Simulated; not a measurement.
# Se on Ta(110): change of the work function

How does Se on the hollow site change the work function of Ta(110) as the layer fills?

Main program and level: unnamed code; plane-wave DFT, PBE, built-in PAW.

### Step 1. Starting point

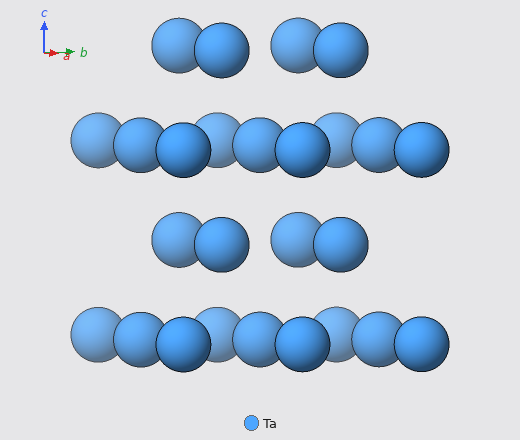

The starting structure, seen from the side, with the c axis up (tantalum blue). 2×2×1 cells are drawn. Some periodic images of atoms are drawn too.

The cell holds 4 atoms: 4 Ta. Cell: a = 2.867 Å, b = 2.867 Å, c = 25.022 Å, α = 90.0°, β = 90.0°, γ = 70.5°. Vacuum lies along c.

Coordinates:

```cif
data_structure
_symmetry_space_group_name_H-M 'P 1'
_symmetry_Int_Tables_number 1
_cell_length_a 2.8665
_cell_length_b 2.8665
_cell_length_c 25.0216
_cell_angle_alpha 90.000
_cell_angle_beta 90.000
_cell_angle_gamma 70.529
_cell_volume 193.85
loop_
_atom_site_label
_atom_site_type_symbol
_atom_site_fract_x
_atom_site_fract_y
_atom_site_fract_z
_atom_site_occupancy
Ta1 Ta 0.00000 0.00000 0.35969 1
Ta2 Ta 0.50000 0.50000 0.45323 1
Ta3 Ta 0.00000 0.00000 0.54677 1
Ta4 Ta 0.50000 0.50000 0.64031 1
```

### Step 2. The clean slab

The bare slab comes first, as the zero from which every change is counted. The two lowest layers are held at bulk places and the upper ones relax. The dipole correction removes the false field that a one-sided slab makes across the periodic vacuum, so each face gets a flat vacuum level of its own.

input.yaml reads:

```yaml
crystal:
  lattice:
    - [2.3405234457, -1.655, 0.0]
    - [2.3405234457, 1.655, 0.0]
    - [0.0, 0.0, 25.0215703372]
  atoms:
    - { symbol: Ta, position: [0.0, 0.0, 0.3596896549] }
    - { symbol: Ta, position: [0.5, 0.5, 0.453229885] }
    - { symbol: Ta, position: [0.0, 0.0, 0.546770115] }
    - { symbol: Ta, position: [0.5, 0.5, 0.6403103451] }
kpoints:
  mp_grid: { grid: [12, 12, 1] }
hamiltonian:
  xc: pbe
scf:
  occupations: { method: fermi_dirac, width: 0.1 }
  convergence: { dr2_threshold: 1.0e-08 }
efield:
  axis: 3
  dipole_correction: true
  ramp_position: 0.97
  ramp_width: 0.06
relax:
  f_tol: 0.02
  max_steps: 60
  constraints: [{ sites: [0, 1] }]
output:
  write_potential: true
  write_density: true
  volumetric_format: npy
```

Launch:

```console
dft run input.yaml --threads 4 --pin off --max-ram 16384MiB --backend cpu --events-out ev --progress --plain --runs-dir out
```

Numbers of over 12 decimals in the logs are rounded to 6 here.

The log of the run:

```text
Engine: dft, aarch64-unknown-linux-gnu
Pseudopotentials: kind: paw
Pseudopotential: Ta, paw, valence charge 13, recommended cutoff 420 eV (normal), Ta.paw
Functional definition: PBE
  parameter kappa = 0.804
  parameter beta = 0.066725
  exchange = pbe_x(kappa = kappa, mu = beta*pi^2/3)
  correlation = pbe_c(beta = beta)
Crystal: 4 atoms, lattice volume = 193.845 Å³
Basis set: ecut = 420 eV, 3793 PW (Γ), exchange–correlation on 40×40×360 points (8 copies of the dense FFT grid, shifted against one another)
Bands: 32, of which v1, the nominal top of the filled ones, is band 26 counted from 1 (25 counted from 0)
Symmetry: 4 space group operations
k-points: 43 of 144
Non-local potential: Ta, projectors of the file, l = 0: 3, l = 1: 2, l = 2: 2, l = 3: 1
PAW form: soft (Blöchl's): semilocal exchange-correlation on the pseudo side does not see the compensation charge
PAW one-centre angular grid: Ta, 590 points (default); XC on 64 Gauss nodes
Initial density: superposition of atomic densities (neutral atoms: chi_scale 0, normalization atom), corrected by the library's trained network
Initial wavefunctions: pseudopotential atomic-orbital guess
Functional: x = pbe(κ = 0.804, μ = 0.219515), c = pbe(β = 0.066725)
SCF iter   1: F=—  HF=-39726.805781 eV  |F-HF|=—  |Δ(HF+E_count)|=         —  Δρ=5.76e-3  dr2=1.31e0  ethr=1.77e-3  p=0.000 e·Å  D=2.87e-15 V/Å  ΔV_dip=-0.00 eV  dr2_dipole=3.97e-7  V_vac-E_F(+/−)=4.99/4.99 eV  ⟨swp⟩=7.2  Hψ=6700  notcnv=0
efield: sawtooth ramp at fractional position 0.9700 (set: `efield.ramp_position`, or a place that a band, a saddle search or an elastic batch's reference lends), width 0.0600; the density the first Hamiltonian is built on has a dipole p = 0.000 e·Å; the dipole correction subtracts the counter field D = 2.87e-15 V/Å, which shifts the + side's vacuum level by -0.00 eV against the − side's; the planar-averaged density in the ramp window peaks in size at 1.7e-5 e/Å³
preconditioner: auto → LDOS  [metal: Δε(μ)=0.027 eV  Ē_g=3.845 eV  σ=0.100 eV  W_gap=0.07  n_scr=16 (ndim 8)  ℏωp=11.9 eV  f_vac=0.544  D(μ)=5.69/eV (n_scr^D=18)  β→1.0]
SCF iter   2: F=—  HF=-39726.762829 eV  |F-HF|=—  |Δ(HF+E_count)|=   4.30e-2  Δρ=1.63e-3  dr2=8.36e-3  ethr=1.77e-3  p=0.000 e·Å  D=1.67e-5 V/Å  ΔV_dip=-0.00 eV  dr2_dipole=3.15e-7  V_vac-E_F(+/−)=4.81/4.81 eV  ⟨swp⟩=1.4  Hψ=1741  notcnv=0
SCF iter   3: F=—  HF=-39726.763830 eV  |F-HF|=—  |Δ(HF+E_count)|=   1.00e-3  Δρ=5.10e-4  dr2=2.77e-3  ethr=1.61e-5  p=0.000 e·Å  D=3.06e-6 V/Å  ΔV_dip=-0.00 eV  dr2_dipole=3.35e-9  V_vac-E_F(+/−)=4.83/4.83 eV  ⟨swp⟩=2.9  Hψ=2823  notcnv=0
SCF iter   4: F=—  HF=-39726.763797 eV  |F-HF|=—  |Δ(HF+E_count)|=   3.32e-5  Δρ=1.73e-4  dr2=1.10e-4  ethr=5.34e-6  p=0.000 e·Å  D=2.16e-6 V/Å  ΔV_dip=-0.00 eV  dr2_dipole=4.75e-12  V_vac-E_F(+/−)=4.82/4.82 eV  ⟨swp⟩=2.3  Hψ=2226  notcnv=0
SCF iter   5: F=—  HF=-39726.763802 eV  |F-HF|=—  |Δ(HF+E_count)|=   5.00e-6  Δρ=5.33e-5  dr2=4.45e-6  ethr=2.12e-7  p=0.000 e·Å  D=1.34e-6 V/Å  ΔV_dip=-0.00 eV  dr2_dipole=4.23e-11  V_vac-E_F(+/−)=4.81/4.81 eV  ⟨swp⟩=2.5  Hψ=2216  notcnv=0
SCF iter   6: F=—  HF=-39726.763676 eV  |F-HF|=—  |Δ(HF+E_count)|=   1.25e-4  Δρ=2.05e-5  dr2=1.62e-6  ethr=8.57e-9  p=0.000 e·Å  D=6.97e-7 V/Å  ΔV_dip=-0.00 eV  dr2_dipole=2.92e-13  V_vac-E_F(+/−)=4.81/4.81 eV  ⟨swp⟩=2.7  Hψ=2519  notcnv=0
SCF iter   7: F=—  HF=-39726.763677 eV  |F-HF|=—  |Δ(HF+E_count)|=   4.16e-7  Δρ=5.04e-6  dr2=4.42e-8  ethr=3.12e-9  p=0.000 e·Å  D=3.02e-7 V/Å  ΔV_dip=-0.00 eV  dr2_dipole=1.73e-12  V_vac-E_F(+/−)=4.81/4.81 eV  ⟨swp⟩=2.7  Hψ=2586  notcnv=0
SCF iter   8: F=-39726.763677 eV  HF=-39726.763677 eV  |F-HF|=1.95e-8  |Δ(HF+E_count)|=   7.49e-8  Δρ=1.58e-6  dr2=3.85e-9  ethr=1.92e-11  p=0.000 e·Å  D=1.31e-7 V/Å  ΔV_dip=-0.00 eV  dr2_dipole=1.82e-13  V_vac-E_F(+/−)=4.81/4.81 eV  ⟨swp⟩=10.9  Hψ=10415  notcnv=0
SCF 1 converged in 8 iterations: F = -39726.763677 eV  dr2 = 3.85e-9
  greatest PAW one-centre occupation: 0.999 electrons in one spin orbital (limit 2), on the Ta atom at site 0 (counted from 0), in its partial waves of l = 0
relax step   1: F+E_penalty+E_count = -39726.76367691 eV  Δ(F+E_penalty+E_count) = +0.000e0 eV  max|allowed force component| = 4.148e-1 eV/Å  Δτ_max = 0.0000 Å  (8 SCF iters, accepted)
Initial density: handed on by an earlier stage of this run
Initial wavefunctions: those handed on with the density
iter 1 solved again at ethr=2.39e-3 eV; its pass at ethr=3.10e-3 eV (dr2=1.24e0 eV) is discarded
SCF iter   1: F=—  HF=-39726.839725 eV  |F-HF|=—  |Δ(HF+E_count)|=         —  Δρ=9.90e-3  dr2=1.15e0  ethr=2.39e-3  p=0.000 e·Å  D=1.07e-6 V/Å  ΔV_dip=-0.00 eV  dr2_dipole=5.18e-3  V_vac-E_F(+/−)=4.85/4.85 eV  ⟨swp⟩=1.1  Hψ=5524  notcnv=0
efield: sawtooth ramp at fractional position 0.9700 (set: `efield.ramp_position`, or a place that a band, a saddle search or an elastic batch's reference lends), width 0.0600; the density the first Hamiltonian is built on has a dipole p = 0.000 e·Å; the dipole correction subtracts the counter field D = 1.07e-6 V/Å, which shifts the + side's vacuum level by -0.00 eV against the − side's; the planar-averaged density in the ramp window peaks in size at 9.3e-6 e/Å³
preconditioner: auto → LDOS  [metal: Δε(μ)=0.002 eV  Ē_g=3.957 eV  σ=0.100 eV  W_gap=0.00  n_scr=16 (ndim 8)  ℏωp=11.9 eV  f_vac=0.555  D(μ)=5.52/eV (n_scr^D=18)  β→1.0]
SCF iter   2: F=—  HF=-39726.769057 eV  |F-HF|=—  |Δ(HF+E_count)|=   7.07e-2  Δρ=5.59e-3  dr2=2.66e-1  ethr=2.21e-3  p=0.012 e·Å  D=1.12e-2 V/Å  ΔV_dip=-0.28 eV  dr2_dipole=6.71e-3  V_vac-E_F(+/−)=4.53/4.81 eV  ⟨swp⟩=3.0  Hψ=2184  notcnv=0
SCF iter   3: F=—  HF=-39726.745759 eV  |F-HF|=—  |Δ(HF+E_count)|=   2.33e-2  Δρ=1.82e-3  dr2=2.99e-2  ethr=5.11e-4  p=0.006 e·Å  D=5.53e-3 V/Å  ΔV_dip=-0.14 eV  dr2_dipole=1.11e-3  V_vac-E_F(+/−)=4.69/4.83 eV  ⟨swp⟩=3.1  Hψ=2953  notcnv=0
SCF iter   4: F=—  HF=-39726.742032 eV  |F-HF|=—  |Δ(HF+E_count)|=   3.73e-3  Δρ=4.37e-4  dr2=8.85e-4  ethr=5.74e-5  p=0.006 e·Å  D=5.97e-3 V/Å  ΔV_dip=-0.15 eV  dr2_dipole=2.49e-5  V_vac-E_F(+/−)=4.67/4.82 eV  ⟨swp⟩=2.3  Hψ=2120  notcnv=0
SCF iter   5: F=—  HF=-39726.742227 eV  |F-HF|=—  |Δ(HF+E_count)|=   1.95e-4  Δρ=1.46e-4  dr2=1.02e-4  ethr=1.70e-6  p=0.006 e·Å  D=5.82e-3 V/Å  ΔV_dip=-0.15 eV  dr2_dipole=1.05e-5  V_vac-E_F(+/−)=4.68/4.82 eV  ⟨swp⟩=2.2  Hψ=2050  notcnv=0
SCF iter   6: F=—  HF=-39726.742256 eV  |F-HF|=—  |Δ(HF+E_count)|=   2.93e-5  Δρ=4.66e-5  dr2=2.46e-5  ethr=1.96e-7  p=0.006 e·Å  D=5.53e-3 V/Å  ΔV_dip=-0.14 eV  dr2_dipole=6.35e-6  V_vac-E_F(+/−)=4.68/4.82 eV  ⟨swp⟩=2.4  Hψ=2107  notcnv=0
SCF iter   7: F=—  HF=-39726.742246 eV  |F-HF|=—  |Δ(HF+E_count)|=   1.02e-5  Δρ=1.66e-5  dr2=2.34e-6  ethr=4.72e-8  p=0.006 e·Å  D=5.42e-3 V/Å  ΔV_dip=-0.14 eV  dr2_dipole=1.74e-8  V_vac-E_F(+/−)=4.69/4.82 eV  ⟨swp⟩=2.3  Hψ=1764  notcnv=0
SCF iter   8: F=—  HF=-39726.742124 eV  |F-HF|=—  |Δ(HF+E_count)|=   1.22e-4  Δρ=4.53e-6  dr2=6.34e-8  ethr=4.51e-9  p=0.006 e·Å  D=5.34e-3 V/Å  ΔV_dip=-0.13 eV  dr2_dipole=2.64e-9  V_vac-E_F(+/−)=4.69/4.82 eV  ⟨swp⟩=2.0  Hψ=1815  notcnv=0
SCF iter   9: F=—  HF=-39726.742124 eV  |F-HF|=—  |Δ(HF+E_count)|=   6.07e-8  Δρ=1.58e-6  dr2=1.93e-8  ethr=1.92e-11  p=0.006 e·Å  D=5.32e-3 V/Å  ΔV_dip=-0.13 eV  dr2_dipole=5.06e-9  V_vac-E_F(+/−)=4.69/4.82 eV  ⟨swp⟩=11.3  Hψ=10973  notcnv=0
SCF iter  10: F=-39726.742124 eV  HF=-39726.742124 eV  |F-HF|=1.79e-9  |Δ(HF+E_count)|=   1.34e-8  Δρ=5.81e-7  dr2=1.34e-9  ethr=1.92e-11  p=0.006 e·Å  D=5.31e-3 V/Å  ΔV_dip=-0.13 eV  dr2_dipole=4.40e-10  V_vac-E_F(+/−)=4.69/4.82 eV  ⟨swp⟩=10.0  Hψ=9405  notcnv=0
SCF 2 converged in 10 iterations: F = -39726.742124 eV  dr2 = 1.34e-9
  greatest PAW one-centre occupation: 1.000 electrons in one spin orbital (limit 2), on the Ta atom at site 3 (counted from 0), in its partial waves of l = 0
relax step   2: F+E_penalty+E_count = -39726.74212442 eV  Δ(F+E_penalty+E_count) = +2.155e-2 eV  max|allowed force component| = 7.793e-1 eV/Å  Δτ_max = 0.1926 Å  (10 SCF iters, rejected (line search))
iter 1 solved again at ethr=8.38e-4 eV; its pass at ethr=3.10e-3 eV (dr2=4.36e-1 eV) is discarded
SCF iter   1: F=—  HF=-39726.815846 eV  |F-HF|=—  |Δ(HF+E_count)|=         —  Δρ=5.63e-3  dr2=4.24e-1  ethr=8.38e-4  p=0.006 e·Å  D=5.31e-3 V/Å  ΔV_dip=-0.13 eV  dr2_dipole=4.73e-3  V_vac-E_F(+/−)=4.67/4.80 eV  ⟨swp⟩=1.2  Hψ=4821  notcnv=0
efield: sawtooth ramp at fractional position 0.9700 (set: `efield.ramp_position`, or a place that a band, a saddle search or an elastic batch's reference lends), width 0.0600; the density the first Hamiltonian is built on has a dipole p = 0.006 e·Å; the dipole correction subtracts the counter field D = 5.31e-3 V/Å, which shifts the + side's vacuum level by -0.13 eV against the − side's; the planar-averaged density in the ramp window peaks in size at 5.6e-6 e/Å³
preconditioner: auto → LDOS  [metal: Δε(μ)=0.011 eV  Ē_g=3.847 eV  σ=0.100 eV  W_gap=0.03  n_scr=16 (ndim 8)  ℏωp=11.9 eV  f_vac=0.548  D(μ)=5.97/eV (n_scr^D=30)  β→1.0]
SCF iter   2: F=—  HF=-39726.790129 eV  |F-HF|=—  |Δ(HF+E_count)|=   2.57e-2  Δρ=3.00e-3  dr2=5.27e-2  ethr=8.15e-4  p=-0.002 e·Å  D=-1.66e-3 V/Å  ΔV_dip=0.04 eV  dr2_dipole=2.68e-3  V_vac-E_F(+/−)=4.86/4.82 eV  ⟨swp⟩=2.7  Hψ=2118  notcnv=0
SCF iter   3: F=—  HF=-39726.784849 eV  |F-HF|=—  |Δ(HF+E_count)|=   5.28e-3  Δρ=1.14e-3  dr2=1.41e-2  ethr=1.01e-4  p=0.002 e·Å  D=2.13e-3 V/Å  ΔV_dip=-0.05 eV  dr2_dipole=1.26e-3  V_vac-E_F(+/−)=4.77/4.82 eV  ⟨swp⟩=2.8  Hψ=2591  notcnv=0
SCF iter   4: F=—  HF=-39726.783334 eV  |F-HF|=—  |Δ(HF+E_count)|=   1.52e-3  Δρ=3.41e-4  dr2=1.45e-3  ethr=2.72e-5  p=0.002 e·Å  D=1.77e-3 V/Å  ΔV_dip=-0.04 eV  dr2_dipole=2.49e-4  V_vac-E_F(+/−)=4.77/4.82 eV  ⟨swp⟩=2.0  Hψ=1772  notcnv=0
SCF iter   5: F=—  HF=-39726.783268 eV  |F-HF|=—  |Δ(HF+E_count)|=   6.56e-5  Δρ=1.01e-4  dr2=7.32e-5  ethr=2.78e-6  p=0.002 e·Å  D=1.73e-3 V/Å  ΔV_dip=-0.04 eV  dr2_dipole=4.36e-6  V_vac-E_F(+/−)=4.77/4.82 eV  ⟨swp⟩=2.1  Hψ=1774  notcnv=0
SCF iter   6: F=—  HF=-39726.783249 eV  |F-HF|=—  |Δ(HF+E_count)|=   1.90e-5  Δρ=2.91e-5  dr2=2.16e-6  ethr=1.41e-7  p=0.002 e·Å  D=1.85e-3 V/Å  ΔV_dip=-0.05 eV  dr2_dipole=9.87e-8  V_vac-E_F(+/−)=4.77/4.82 eV  ⟨swp⟩=2.8  Hψ=2503  notcnv=0
SCF iter   7: F=—  HF=-39726.783127 eV  |F-HF|=—  |Δ(HF+E_count)|=   1.22e-4  Δρ=1.01e-5  dr2=3.48e-7  ethr=4.15e-9  p=0.002 e·Å  D=1.92e-3 V/Å  ΔV_dip=-0.05 eV  dr2_dipole=1.11e-8  V_vac-E_F(+/−)=4.77/4.82 eV  ⟨swp⟩=2.3  Hψ=2301  notcnv=0
SCF iter   8: F=—  HF=-39726.783127 eV  |F-HF|=—  |Δ(HF+E_count)|=   2.34e-7  Δρ=2.98e-6  dr2=4.09e-8  ethr=6.70e-10  p=0.002 e·Å  D=1.98e-3 V/Å  ΔV_dip=-0.05 eV  dr2_dipole=1.09e-10  V_vac-E_F(+/−)=4.77/4.82 eV  ⟨swp⟩=2.3  Hψ=2073  notcnv=0
SCF iter   9: F=-39726.783127 eV  HF=-39726.783127 eV  |F-HF|=3.39e-9  |Δ(HF+E_count)|=   3.83e-8  Δρ=1.03e-6  dr2=5.51e-9  ethr=1.92e-11  p=0.002 e·Å  D=1.99e-3 V/Å  ΔV_dip=-0.05 eV  dr2_dipole=6.10e-10  V_vac-E_F(+/−)=4.77/4.82 eV  ⟨swp⟩=10.8  Hψ=10464  notcnv=0
SCF 3 converged in 9 iterations: F = -39726.783127 eV  dr2 = 5.51e-9
relax step   3: F+E_penalty+E_count = -39726.78312741 eV  Δ(F+E_penalty+E_count) = -1.945e-2 eV  max|allowed force component| = 1.779e-2 eV/Å  Δτ_max = 0.0888 Å  (9 SCF iters, accepted)
NSCF: frozen V_eff on 43 k-points
the band table was solved once a step of the walk had ended and its energy, with any forces and stress, was formed, with the checks that follow a solve (7258 applications of the Hamiltonian). They found nothing against the state; the energy, forces and stress were not computed again (output.eigenvalues in the input reference)
WARN: The output density's exchange-correlation potential varies sharply where the density is thin. Do not read a vacuum level from v_tot or v_xc, or from such a field of the output density. On a cell that repeats whose density bears no net charge and no dipole along the vacuum's axis use v_es (v_loc + v_h of the components); under efield.dipole_correction with no amplitude use v_es + v_field, which holds any externa [...]
SCF converged after 9 iterations
Free energy (F): -39726.783127 eV
Harris-Foulkes:  -39726.783127 eV  (|F-HF|=3.39e-9)
Internal energy: -39726.594280 eV  (E = F + TS)
E sigma→0 (E₀):  -39726.688704 eV
Entropy (-TS):   -0.188848 eV (-47.212 meV/atom)
Fermi energy:    4.106388 eV
Dipole field:    D = 0.002028 V/Å  (p = 0.002172 e·Å, saw-weighted, corrected)
Work function:   Φ+ = 4.7668 eV   Φ− = 4.8176 eV
Levels:          The Fermi level and band energies are counted from a zero that moves with the ramp; work functions are not
--- Per-component energies (eV) ---
  E_band       = -1175.816873
  E_kinetic    = 1457.922004
  E_local      = -55624.545187  (includes V_loc(G=0)·N_el)
  E_nonlocal   = 59.651063
  E_hartree    = 27096.646443
  E_xc         = -870.143284
  E_vxc        = -811.251716  (∫ρ·V_xc dr)
  E_paw        = -33585.914433  (= ΣΔE_a)
  E_vpaw       = -450.895849  (= ΣTr[D̂ρ^β])
  E_aug_tail   = 0.000571  (compensation charges beyond the density's cutoff)
  E_efield     = 0.000002  (sawtooth field / dipole correction)
  E_vefield    = 0.002282  (∫n·V_field dr)
  E_ewald      = 21739.788541
  E_smearing   = -0.188848  (= −TS)
  E_closure    = -0.000000  (closes the sum)
  Σ components = -39726.783127   (vs F -39726.783127, Δ=0.00e0)
--- Forces (eV/Å), atoms counted from 1 ---
  atom   1  Ta     0.00000000     0.00000000     0.43128867
  atom   2  Ta     0.00000000     0.00000000    -0.43322402
  atom   3  Ta     0.00000000     0.00000000    -0.01585177
  atom   4  Ta     0.00000000     0.00000000     0.01778526
  max |Σ_I F_I| component: 1.87e-6 eV/Å
--- Band table (eV; the first three rows and the last of 43) ---
  k-point 0: bands = [... 22 lower, 3.5859, 3.8018, 3.9092, 4.4738, 4.5203, 4.6621, 5.1191, 5.3470, ... 2 higher]
  k-point 1: bands = [... 22 lower, 3.5025, 3.7840, 3.9078, 4.2606, 4.4534, 4.7338, 5.0508, 5.2065, ... 2 higher]
  k-point 2: bands = [... 22 lower, 3.3305, 3.6231, 3.8165, 3.9022, 4.1304, 4.4107, 5.2264, 5.4658, ... 2 higher]
  k-point 42: bands = [... 22 lower, 2.9030, 3.3565, 4.2352, 5.6752, 5.9858, 6.4812, 6.5254, 6.5718, ... 2 higher]
--- Relaxed structure (3 steps of the walk, 2 accepted, 0 SCFs on fresh bases) ---
  F+E_penalty+E_count = -39726.78312741 eV   max|allowed force component| = 1.779e-2 eV/Å
  atoms:
    - { symbol: Ta, position: [0.0, 0.0, 0.3596896549] }
    - { symbol: Ta, position: [0.5, 0.5, 0.453230] }
    - { symbol: Ta, position: [0.0, 0.0, 0.546866] }
    - { symbol: Ta, position: [0.5, 0.5, 0.636762] }
```

It took 21 s on 4 threads of Arm Neoverse V1, shared host; peak memory 0.57 GiB.

The steps of the relaxation:

```tsv
step	energy less that of the first step (eV)	largest force component (eV/Å)
1	0.0000	0.4148
2	0.0216	0.7793
3	-0.0194	0.0178
```

Relaxation step 2 was tried and not accepted.

Forces are held to the 4 operations that the run works with; a distortion that breaks them can't arise in this run.

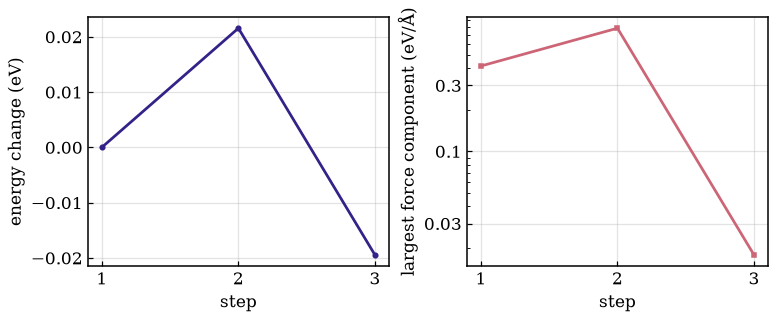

Energy and largest force along the relaxation.

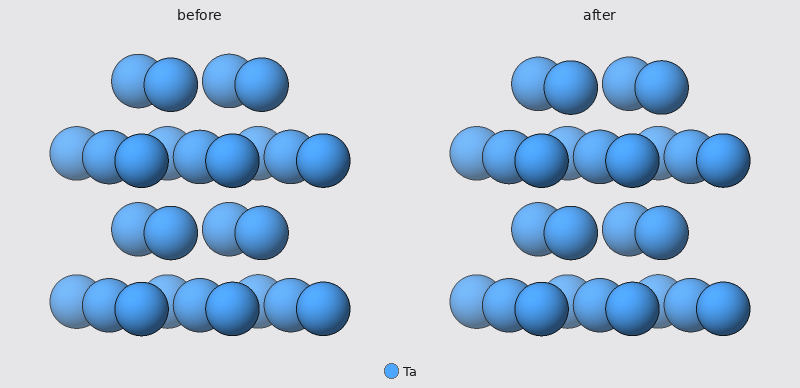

Before and after, at one scale.

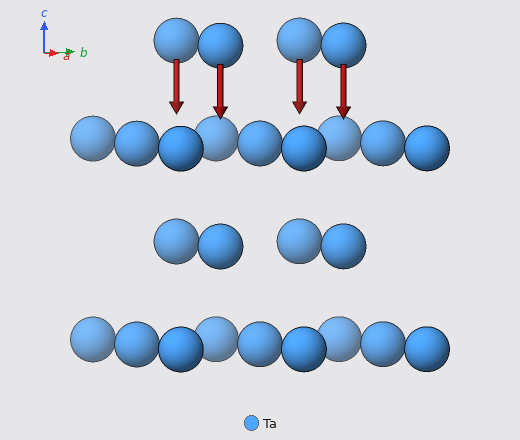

Displacements in the relaxation, exaggerated; the longest in the cell stands for 0.09 Å. 2×2×1 cells are drawn. Some periodic images of atoms are drawn too.

The atoms that moved most (Å):

```tsv
atom	dx	dy	dz	length
Ta4	0.000	0.000	-0.089	0.089
```

This step gave:

| Item | Value |
| --- | --- |
| energy at zero smearing | -39726.6887 eV |
| work function, upper face | 4.767 eV |
| work function, lower face | 4.818 eV |
| dipole along the normal | 0.002172 e·Å |
| step between the vacuum levels | -0.05074 eV |

Running mean over 2.341 Å of the planar mean; the ramp of the sawtooth is left out. The electron's electrostatic potential energy less the Fermi level by z:

```tsv
z (Å)	electron's electrostatic potential energy less the Fermi level (eV)
4	4.82
5	4.80
6	4.62
7	2.96
8	-5.19
9	-10.1
10	-10.0
11	-9.98
12	-9.96
13	-9.96
14	-10.3
15	-10.9
16	-10.1
17	-4.55
18	3.18
19	4.60
20	4.75
21	4.77
```

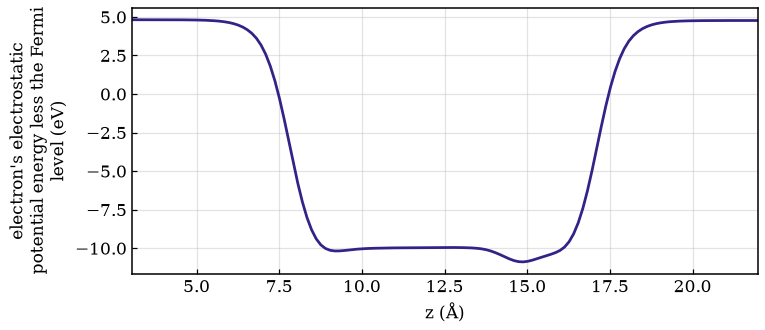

Electron's electrostatic potential energy less the Fermi level against z.

The relaxation took 3 steps and lowered the energy by 0.019 eV; the largest force on the free atoms ends at 0.018 eV/Å.

The work function of the upper face is 4.77 eV.

[end of part 1 of 4]

[Logs are printed without paths, hosts, clocks, repeated set-up lines and the standing remarks that a program may print on its own settings, such as how far it seeks lower states.]

[Hosts, paths, dates, database ids (printed as entryN), source tags and the programs' standing remarks are cut or masked in the printed files.]

[Maps of the electrostatic potential energy from the program leave out the sawtooth potential of an applied field or a dipole correction, so their vacuum need not be flat; planar profiles and work functions include it.]
